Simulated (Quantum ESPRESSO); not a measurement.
# Electron bands of SnS₂

A single layer of SnS₂ with a hexagonal cell, 3.2 Å from its lowest to its highest nuclei; a = 3.617 Å in the plane. The plot shows bands taken from a PBE calculation by Quantum ESPRESSO (a plane-wave cutoff of 1143 eV). Dots are the computed points. Zero is the top of the valence band.

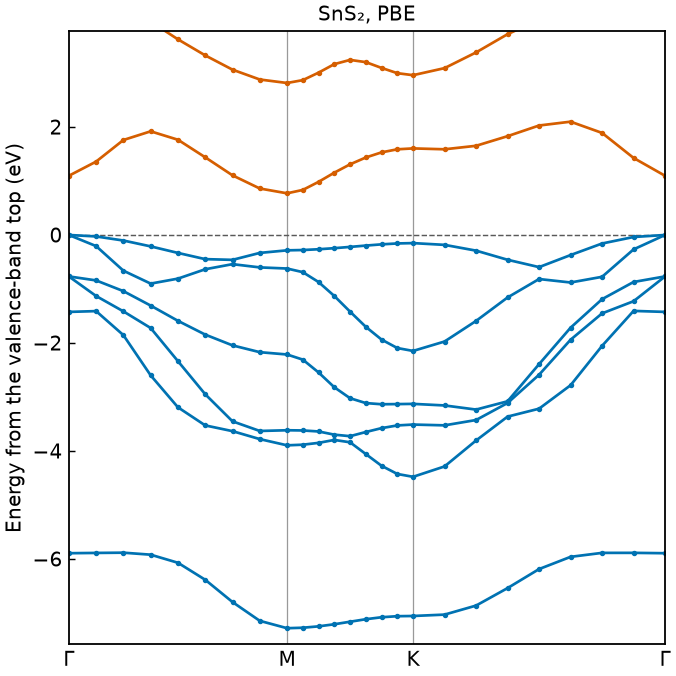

## Exercises

1. Where on the path does the valence band peak?
2. Where does the lowest empty state lie?
3. Is the gap on this path direct, and how large is it?

## Answers

1. At Γ.
2. At M.
3. Indirect, 0.77 eV; the smallest vertical gap is 1.06 eV.

Spin–orbit coupling is left out.

Measured cost of this study's runs, whether or not they are used above (Quantum ESPRESSO's pw.x, PBE, SnS2, 3 atoms, cutoff 84 Ry), all on 4 MPI ranks of Arm Neoverse V2, shared host:

| run | k-mesh | wall time |
| --- | --- | --- |
| SCF | 12×12×1 | 26 s |
| bands at fixed density | – | 10 s |

Each time is that of one step. Some steps read the files of earlier runs, which need not all be listed here.

[This study's Quantum ESPRESSO runs used version 7.5.]
